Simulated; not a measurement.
# Electrostatic potential of Ag(311)

A slab of Ag(311) between vacuum on both sides (PBE, 22 × 12 k-points in the plane). The curve is the electrostatic potential energy of an electron, averaged over planes parallel to the surface; zero is the Fermi level.

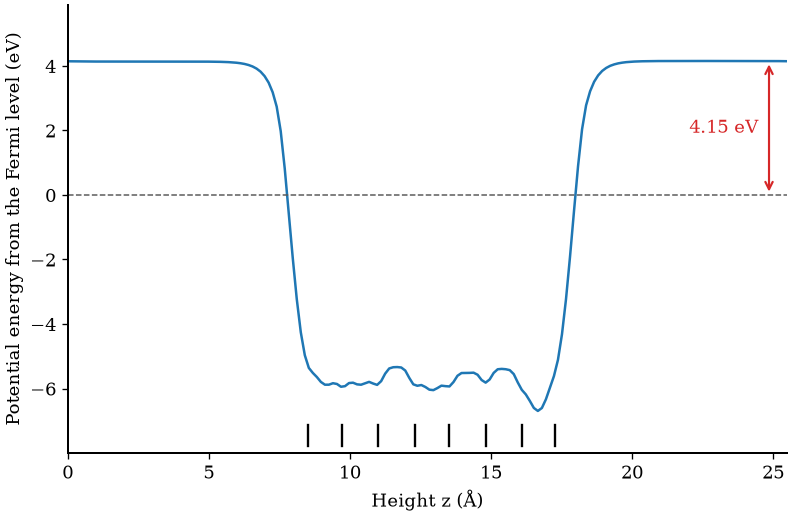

Away from the slab the potential is flat, and its height above the Fermi level is the work function: 4.15 eV on the upper face and 4.14 eV on the lower one. The ticks at the foot mark the eight atomic layers, 8.8 Å from the first to the last. Near the atoms the curve depends on how their cores are smoothed; only its flat parts count here.

Unless a measurement is named, the values are calculated.

The run (SCF and DOS, PBE, Ag, 8 atoms, k-mesh 22×12×1, cutoff 420 eV) took 1.7 min on 4 threads of Intel Xeon Platinum 8488C (Sapphire Rapids), shared host.
